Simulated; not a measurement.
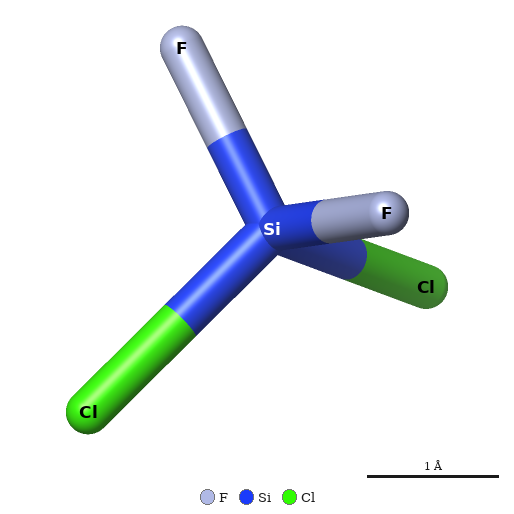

Starting geometry of the run.

Input:

```yaml
crystal:
  periodic: [false, false, false]
  atoms:
    - {symbol: F, position_ang: [0.087662, -0.243495, 1.592194]}
    - {symbol: Si, position_ang: [0.054174, -0.066871, 0.031986]}
    - {symbol: F, position_ang: [1.053277, -1.108609, -0.586999]}
    - {symbol: Cl, position_ang: [-1.799287, -0.444278, -0.639466]}
    - {symbol: Cl, position_ang: [0.654075, 1.789653, -0.439215]}
basis:
  gaussian: {orbitals: "6-31G*"}
hamiltonian: {xc: {name: BLYP}, dispersion: d3bj}
md: {timestep: 0.5 fs, n_steps: 30, ensemble: nvt_langevin, temperature: 1000, initial_velocities: maxwell_boltzmann, friction: 0.01, seed: 554}
```

It was started with:

```sh
dft run in.yaml --threads 2 --pin off --events-out ev --progress --plain --max-ram 22528MiB --backend cpu
```

What the program printed (its end):

```
mean field -38360.29284426 eV, -1409.7147604863 hartree, gradient 2.6e-5 eV, S^2 0.000000; 1 other end points of the search recorded, 0 dependent functions left out
the calculation of the forces begins
reference -38360.29314542 eV, -1409.7147715536 hartree; 33, 33 occupied and 54, 54 virtual orbitals, 908 factors
md step    30: t =    15.00 fs  T =   447.7 K  F+E_penalty+E_count = -38360.60178966 eV  E_kin = 0.289377 eV  (27 SCF iters)
Total energy: -38360.60209082 eV, -1409.7261250875 hartree
Atom 0 at     0.026657    -0.071054     1.647671 Å, force     0.131370    -0.446718    -0.093434 eV/Å
Atom 1 at     0.027770    -0.093328     0.042083 Å, force     1.843437     0.362286    -0.158775 eV/Å
Atom 2 at     1.035383    -1.209700    -0.608136 Å, force    -0.577265     0.762812     0.761451 eV/Å
Atom 3 at    -1.796631    -0.489943    -0.630668 Å, force    -1.237289    -0.207573    -0.431099 eV/Å
Atom 4 at     0.696306     1.810116    -0.475519 Å, force    -0.160253    -0.470807    -0.078143 eV/Å
Dipole moment:    -0.109816    -0.052634    -0.017736 e Å
```

Self-consistency was reached.

Timing: the run behind this (5 atoms in its input) took 42 s of wall time on 2 threads of AMD EPYC 7R13. The host was shared, so the time is rough. The program was a development build.
